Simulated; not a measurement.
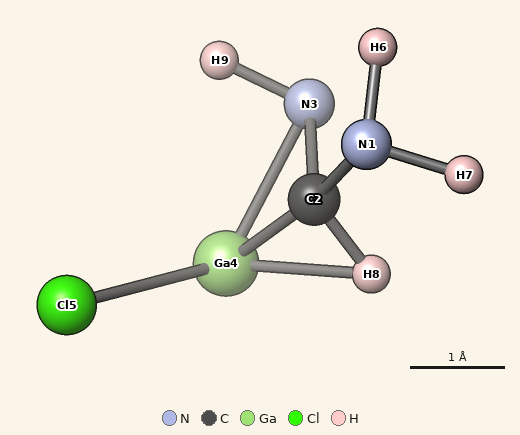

Fig. 1: The input geometry (ball-and-stick view, seen at a tilt; atoms are numbered from 1 in the order of the input). Sticks mark near contacts.

Run report: CH4ClGaN2, geometry relaxation (part 1 of 2)

System: CH4ClGaN2.
Method: RKS PBE0-D4/def2-SVP.

It belongs to a series of runs on one base structure; here: end point B relaxed. Figures and captions count atoms from 1; the log counts them from 0 in places.

## Log
```
The last accepted step is kept in [file] (removed where the run ends without a failure and the disk answers)
Engine: dft, x86_64-unknown-linux-gnu
Functional definition: PBE0
  parameter a = 0.25
  parameter kappa = 0.804
  parameter beta = 0.06672455060314922
  exchange = (1 - a)*pbe_x(kappa = kappa, mu = beta*pi^2/3) + a*exact_x
  correlation = pbe_c(beta = beta)
1214 factors; integrals over basis functions are off by at most 3.8e-4 eV
mean field evaluation 1: about -68933.1495 eV, gradient 7.3e1 eV
mean field evaluation 2: about -68813.9933 eV, gradient 2.0e2 eV
mean field evaluation 4: about -68945.4679 eV, gradient 3.2e1 eV
mean field evaluation 8: about -68948.6276 eV, gradient 5.2e-1 eV
mean field evaluation 16: about -68948.6613 eV, gradient 4.6e-3 eV
mean field -68948.66131605 eV, -2533.8165682835 hartree, gradient 4.3e-5 eV, S^2 0.000000; 0 other end points of the search recorded, 0 dependent functions left out
the calculation of the forces begins
reference -68948.66134355 eV, -2533.8165692944 hartree; 36, 36 occupied and 76, 76 virtual orbitals, 1214 factors
relax step   1: F+E_penalty+E_count = -68948.85318771 eV  Δ(F+E_penalty+E_count) = +0.000e0 eV  max|allowed force component| = 1.044e1 eV/Å  Δτ_max = 0.0000 Å  (38 SCF iters, accepted)
these checks for a lower state are left out or cut short: starts, cluster_reference, orbital_swaps, neighbouring_geometries, increment
1214 factors; integrals over basis functions are off by at most 3.9e-4 eV
mean field evaluation 32: about -68950.9868 eV, gradient 8.0e-4 eV
mean field -68950.98682625 eV, -2533.9020292073 hartree, gradient 9.6e-6 eV, S^2 0.000000; 0 other end points of the search recorded, 0 dependent functions left out
[... from here on the field's lines of each further geometry are left out, up to the last ...]
relax step   2: F+E_penalty+E_count = -68951.18195515 eV  Δ(F+E_penalty+E_count) = -2.329e0 eV  max|allowed force component| = 7.706e0 eV/Å  Δτ_max = 0.1947 Å  (56 SCF iters, accepted)
relax step   3: F+E_penalty+E_count = -68953.34080271 eV  Δ(F+E_penalty+E_count) = -2.159e0 eV  max|allowed force component| = 4.296e0 eV/Å  Δτ_max = 0.1947 Å  (40 SCF iters, accepted)
relax step   4: F+E_penalty+E_count = -68954.52489696 eV  Δ(F+E_penalty+E_count) = -1.184e0 eV  max|allowed force component| = 2.266e0 eV/Å  Δτ_max = 0.1983 Å  (33 SCF iters, accepted)
relax step   5: F+E_penalty+E_count = -68955.09409503 eV  Δ(F+E_penalty+E_count) = -5.692e-1 eV  max|allowed force component| = 1.099e0 eV/Å  Δτ_max = 0.1999 Å  (31 SCF iters, accepted)
relax step   6: F+E_penalty+E_count = -68955.29199602 eV  Δ(F+E_penalty+E_count) = -1.979e-1 eV  max|allowed force component| = 6.884e-1 eV/Å  Δτ_max = 0.2000 Å  (31 SCF iters, accepted)
relax step   7: F+E_penalty+E_count = -68955.43976139 eV  Δ(F+E_penalty+E_count) = -1.478e-1 eV  max|allowed force component| = 6.689e-1 eV/Å  Δτ_max = 0.1936 Å  (30 SCF iters, accepted)
relax step   8: F+E_penalty+E_count = -68955.50363049 eV  Δ(F+E_penalty+E_count) = -6.387e-2 eV  max|allowed force component| = 5.270e-1 eV/Å  Δτ_max = 0.1983 Å  (30 SCF iters, accepted)
relax step   9: F+E_penalty+E_count = -68955.51717005 eV  Δ(F+E_penalty+E_count) = -1.354e-2 eV  max|allowed force component| = 2.647e-1 eV/Å  Δτ_max = 0.0724 Å  (30 SCF iters, accepted)
relax step  10: F+E_penalty+E_count = -68955.53418339 eV  Δ(F+E_penalty+E_count) = -1.701e-2 eV  max|allowed force component| = 1.016e-1 eV/Å  Δτ_max = 0.1674 Å  (30 SCF iters, accepted)
relax step  11: F+E_penalty+E_count = -68955.54739970 eV  Δ(F+E_penalty+E_count) = -1.322e-2 eV  max|allowed force component| = 2.784e-1 eV/Å  Δτ_max = 0.1950 Å  (30 SCF iters, accepted)
relax step  12: F+E_penalty+E_count = -68955.56457176 eV  Δ(F+E_penalty+E_count) = -1.717e-2 eV  max|allowed force component| = 3.628e-1 eV/Å  Δτ_max = 0.1950 Å  (30 SCF iters, accepted)
relax step  13: F+E_penalty+E_count = -68955.59374819 eV  Δ(F+E_penalty+E_count) = -2.918e-2 eV  max|allowed force component| = 3.519e-1 eV/Å  Δτ_max = 0.1950 Å  (30 SCF iters, accepted)
relax step  14: F+E_penalty+E_count = -68955.62625943 eV  Δ(F+E_penalty+E_count) = -3.251e-2 eV  max|allowed force component| = 3.236e-1 eV/Å  Δτ_max = 0.1980 Å  (31 SCF iters, accepted)
relax step  15: F+E_penalty+E_count = -68955.65210327 eV  Δ(F+E_penalty+E_count) = -2.584e-2 eV  max|allowed force component| = 2.583e-1 eV/Å  Δτ_max = 0.1947 Å  (30 SCF iters, accepted)
relax step  16: F+E_penalty+E_count = -68955.67831459 eV  Δ(F+E_penalty+E_count) = -2.621e-2 eV  max|allowed force component| = 1.226e-1 eV/Å  Δτ_max = 0.2000 Å  (31 SCF iters, accepted)
relax step  17: F+E_penalty+E_count = -68955.69381489 eV  Δ(F+E_penalty+E_count) = -1.550e-2 eV  max|allowed force component| = 1.578e-1 eV/Å  Δτ_max = 0.2000 Å  (29 SCF iters, accepted)
relax step  18: F+E_penalty+E_count = -68955.69614724 eV  Δ(F+E_penalty+E_count) = -2.332e-3 eV  max|allowed force component| = 2.793e-1 eV/Å  Δτ_max = 0.1952 Å  (31 SCF iters, accepted)
relax step  19: F+E_penalty+E_count = -68955.70257718 eV  Δ(F+E_penalty+E_count) = -6.430e-3 eV  max|allowed force component| = 1.278e-1 eV/Å  Δτ_max = 0.0612 Å  (30 SCF iters, accepted)
relax step  20: F+E_penalty+E_count = -68955.70469366 eV  Δ(F+E_penalty+E_count) = -2.116e-3 eV  max|allowed force component| = 1.498e-1 eV/Å  Δτ_max = 0.0567 Å  (30 SCF iters, accepted)
relax step  21: F+E_penalty+E_count = -68955.70544987 eV  Δ(F+E_penalty+E_count) = -7.562e-4 eV  max|allowed force component| = 5.241e-2 eV/Å  Δτ_max = 0.0499 Å  (29 SCF iters, accepted)
relax step  22: F+E_penalty+E_count = -68955.70575770 eV  Δ(F+E_penalty+E_count) = -3.078e-4 eV  max|allowed force component| = 2.731e-2 eV/Å  Δτ_max = 0.0199 Å  (30 SCF iters, accepted)
relax step  23: F+E_penalty+E_count = -68955.70583460 eV  Δ(F+E_penalty+E_count) = -7.691e-5 eV  max|allowed force component| = 1.633e-2 eV/Å  Δτ_max = 0.0134 Å  (31 SCF iters, accepted)
the calculation of the forces begins
reference -68955.53349693 eV, -2534.0691162727 hartree; 36, 36 occupied and 76, 76 virtual orbitals, 1214 factors
relax step  24: F+E_penalty+E_count = -68955.70584716 eV  Δ(F+E_penalty+E_count) = -1.255e-5 eV  max|allowed force component| = 8.855e-3 eV/Å  Δτ_max = 0.0023 Å  (21 SCF iters, accepted)
1214 factors; integrals over basis functions are off by at most 4.1e-4 eV
mean field evaluation 192: about -68955.1082 eV, gradient 1.3e1 eV
```

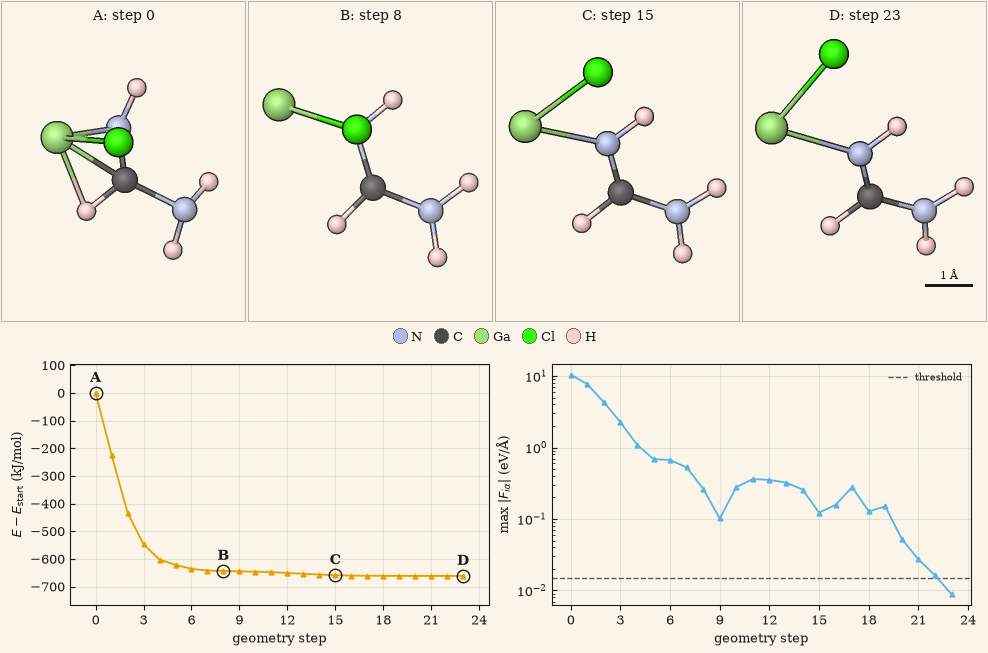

Fig. 2: Frames of the relaxation (ball-and-stick view, seen at a tilt) above the curves, on which the letters mark them (the first geometry is step 0 here and step 1 in the log).

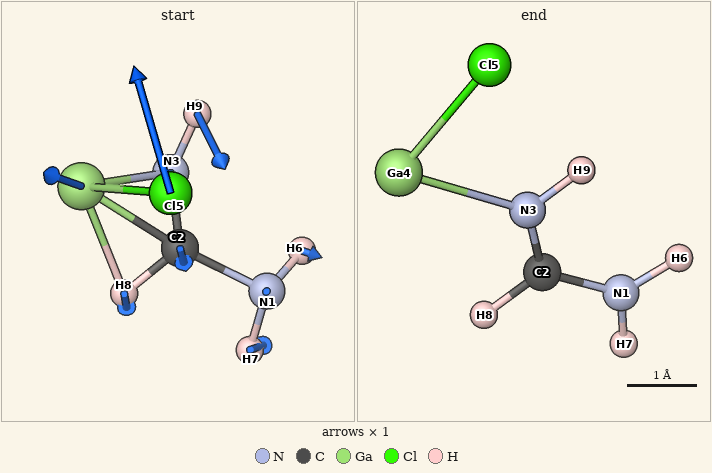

Fig. 3: Before (left) and after (right) the relaxation, at one scale (ball-and-stick view, seen at a tilt). The blue arrows give the displacements, at true length. The atom that moves furthest after the best rigid fit is Cl5 (1.99 Å). Largest moves by element: Cl 1.99 Å, H 1.39 Å, N 1.38 Å, Ga 1.07 Å, C 0.62 Å. Among the contacts that change: Ga4–H8 1.841 → 3.303 Å, C2–Ga4 1.792 → 3.209 Å, Ga4–Cl5 2.611 → 2.297 Å, N3–Ga4 1.952 → 2.232 Å. Bonds break: C2–Ga4 (1.79 → 3.21 Å). Among the angles that change: C2–N3–Ga4 61.8° → 130.0°, N3–Ga4–Cl5 107.7° → 83.8°, Ga4–N3–H9 89.0° → 112.3°. After 23 geometry steps the energy has fallen by 661.2 kJ/mol. The largest force component goes from 10 to 0.0089 eV/Å. (Atoms are counted from 1 in the order of the input.)

```
mean field -68955.53347022 eV, -2534.0691152914 hartree, gradient 6.0e-5 eV, S^2 0.000000; 1 other end points of the search recorded, 0 dependent functions left out
the calculation of the forces begins
reference -68955.53349693 eV, -2534.0691162727 hartree; 36, 36 occupied and 76, 76 virtual orbitals, 1214 factors
Total energy: -68955.70587386 eV, -2534.0754510081 hartree
Atom 0 at    -0.264831    -0.616622     1.761060 Å, force    -0.001812    -0.000959     0.000278 eV/Å
Atom 1 at    -0.385630    -0.759886     0.431257 Å, force     0.005696    -0.002714    -0.008855 eV/Å
Atom 2 at     0.201551    -0.098393    -0.493936 Å, force    -0.001827    -0.004724     0.003144 eV/Å
Atom 3 at     0.044749    -0.285956    -2.712821 Å, force     0.002253     0.003611     0.004605 eV/Å
Atom 4 at     1.558727     1.441903    -2.715181 Å, force    -0.000064    -0.000951    -0.002573 eV/Å
Atom 5 at     0.348916     0.081181     2.161505 Å, force    -0.000422     0.000800    -0.002022 eV/Å
Atom 6 at    -0.787459    -1.205932     2.392856 Å, force    -0.000075    -0.000678     0.001220 eV/Å
Atom 7 at    -1.082861    -1.553715     0.121389 Å, force    -0.001369     0.003988     0.004452 eV/Å
Atom 8 at     0.850958     0.639151    -0.211229 Å, force    -0.002380     0.001627    -0.000250 eV/Å
Dipole moment:    -0.460944    -0.517987     1.726028 e Å
```

## Trajectory as extended XYZ (Å, eV, eV/Å), 24 frames, from step=1 to step=24
```
9
Properties=species:S:1:pos:R:3:forces:R:3 step=1 energy=-68948.85319
N    -0.3960    0.0559    1.3576   -1.7431  -2.5420  -0.4756
C    -0.2099   -0.3589   -0.0155    1.0007  -0.9861  10.4413
N     0.9961   -1.1177   -0.0805    1.5512   2.6269  -1.5040
Ga    0.1274   -0.6198   -1.7565    1.1405   0.3256  -8.3673
Cl   -0.1416    1.9776   -1.7680    0.2997  -0.9911   0.3263
H     0.4577   -0.2307    1.9063   -0.6990   0.9481  -1.1585
H    -1.1292   -0.6413    1.7548    0.9250   2.0777  -0.6280
H    -1.0080   -0.9849   -0.3535   -1.9223   0.0331   0.6815
H     1.7876   -0.4385   -0.3098   -0.5527  -1.4921   0.6842
9
Properties=species:S:1:pos:R:3:forces:R:3 step=2 energy=-68951.18195
N    -0.4509    0.0174    1.3506    0.5570  -1.8587  -1.1370
C    -0.1948   -0.4718    0.0517    3.1611  -1.8596   7.7057
N     1.0790   -1.0872   -0.2134   -2.6714   3.2254  -0.1383
Ga    0.1022   -0.5880   -1.8754   -0.0800  -0.0943  -6.6171
Cl   -0.0552    1.8708   -1.6300    0.1718  -0.8617   0.5746
H     0.4250   -0.1305    1.8908   -0.7258   0.7032  -0.3654
H    -1.1935   -0.5586    1.8157    0.3624   1.1536  -0.6095
H    -1.0650   -1.0218   -0.3118   -0.6557   0.1694  -0.3728
H     1.8373   -0.3887   -0.3433   -0.1194  -0.5773   0.9598
9
Properties=species:S:1:pos:R:3:forces:R:3 step=3 energy=-68953.34080
N    -0.4496   -0.0236    1.3653    1.4814  -0.9959  -0.4507
C    -0.1592   -0.5634    0.1561    2.9202  -2.1449   1.7466
N     1.0844   -1.0350   -0.3095   -4.2959   2.4835   0.6401
Ga    0.0822   -0.5856   -2.0691   -0.1712   0.1626  -3.2052
Cl   -0.0252    1.7805   -1.5576    0.0903  -0.7249   0.2073
H     0.4134   -0.0804    1.9123   -0.4163   0.5976   0.3768
H    -1.2222   -0.4965    1.8355   -0.1931   0.5552  -0.1296
H    -1.0914   -0.9996   -0.3060    0.5671   0.2116  -0.1764
H     1.8517   -0.3546   -0.2921    0.0175  -0.1447   0.9911
9
Properties=species:S:1:pos:R:3:forces:R:3 step=4 energy=-68954.52490
N    -0.4152   -0.0699    1.3854    0.9720  -0.3253   0.7596
C    -0.1239   -0.6374    0.2293    0.7508  -2.2658  -2.2270
N     1.0252   -0.9766   -0.3819   -2.1265   2.1187   1.2446
Ga    0.0717   -0.5574   -2.2651   -0.0219   0.3329  -1.2619
Cl   -0.0085    1.7022   -1.5366    0.0413  -0.2589  -0.1919
H     0.4206   -0.0387    1.9544   -0.0814   0.5346   0.6700
H    -1.2362   -0.4420    1.8558   -0.0753   0.4256  -0.0604
H    -1.0796   -0.9975   -0.3107    1.0752   0.1808   0.5732
H     1.8299   -0.3409   -0.1957   -0.5343  -0.7425   0.4938
9
Properties=species:S:1:pos:R:3:forces:R:3 step=5 energy=-68955.09409
N    -0.3674   -0.1202    1.4232    0.4795  -0.3790   0.1622
C    -0.1299   -0.6954    0.2428    0.3463  -1.0751  -1.0995
N     0.9757   -0.9402   -0.4098   -1.0391   1.0567   0.5785
Ga    0.1202   -0.4908   -2.4472    0.1268   0.1701  -0.4160
Cl   -0.0301    1.6558   -1.5621   -0.0232   0.1528  -0.2993
H     0.4428   -0.0266    2.0217   -0.0602   0.3160   0.2754
H    -1.2414   -0.3559    1.8780    0.0041   0.2548   0.0139
H    -1.0580   -1.0297   -0.2885    0.2638  -0.0251   0.4812
H     1.7721   -0.3551   -0.1231   -0.0981  -0.4711   0.3036
9
Properties=species:S:1:pos:R:3:forces:R:3 step=6 energy=-68955.29200
N    -0.3415   -0.1741    1.4591    0.1977  -0.3920   0.1642
C    -0.1632   -0.7456    0.2620   -0.0817  -0.3085  -0.6884
N     0.9011   -0.8982   -0.4552   -0.3968   0.3184   0.4719
Ga    0.2654   -0.4747   -2.5838    0.0099   0.6430   0.1104
Cl   -0.0182    1.6918   -1.5902    0.0266  -0.2760  -0.5209
H     0.4661    0.0165    2.0396   -0.0432   0.1926   0.0199
H    -1.2221   -0.3305    1.9352    0.0944   0.1593  -0.0271
H    -1.1083   -1.0823   -0.2145    0.1693  -0.0826   0.3301
H     1.7048   -0.3611   -0.1172    0.0236  -0.2545   0.1399
9
Properties=species:S:1:pos:R:3:forces:R:3 step=7 energy=-68955.43976
N    -0.3226   -0.2291    1.4984   -0.0556  -0.2924   0.1284
C    -0.1814   -0.7903    0.2929   -0.0808  -0.0942  -0.6456
N     0.8577   -0.8993   -0.4573    0.5600   0.5407   0.6689
Ga    0.3203   -0.3644   -2.6635    0.0040   0.3369   0.0745
Cl   -0.0234    1.7720   -1.7663    0.0519  -0.2486  -0.2248
H     0.4733    0.0454    2.0509    0.2080   0.1761   0.0418
H    -1.2044   -0.3171    1.9780   -0.1027   0.0538   0.0782
H    -1.1249   -1.1562   -0.1479   -0.0172  -0.0192   0.2166
H     1.6895   -0.4191   -0.0502   -0.5676  -0.4532  -0.3381
```

Run time: the PBE0-D4/def2-SVP relaxation behind this (9 atoms in its input) took 64 s of wall time on 2 threads of AMD EPYC 7R13 (Zen 3), with a peak memory of 0.3 GiB. The command was `dft run input.yaml --threads 2 --pin off --max-ram 3072MiB --backend cpu --events-out ev --progress --plain --runs-dir out`. The host was shared, and the program was a development build.
